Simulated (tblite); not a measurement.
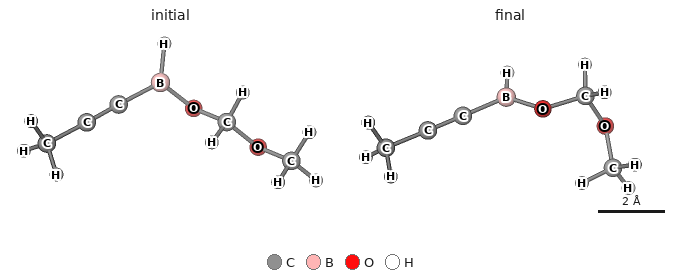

The structure of C₅H₉BO₂ before (left) and after (right) a relaxation, at one scale.

The picture is a ball-and-stick view, seen from a free direction.

The calculation used GFN2-xTB geometry optimisation, gas phase (tblite 0.8.0). 

Describe what moved and what it gained.

Answer. After 156 geometry steps the energy has fallen by 26.9 kcal/mol. An H atom moves most after the best rigid fit: 2.25 Å. By element the largest moves are H 2.25 Å, O 1.60 Å, C 1.02 Å, B 0.51 Å. Among the contacts that change: B–O 1.469 → 1.343 Å, C–H 1.114 → 1.088 Å, C–C 1.470 → 1.446 Å, B–C 1.537 → 1.515 Å. Bond angles that change, for instance: B–O–C 108.9° → 123.8°, O–C–H 109.9° → 105.5°, C–O–C 109.3° → 113.7°. Among other motions, groups turn about C–O by about 115°, B–O by about 95°, C–O by about 90°.
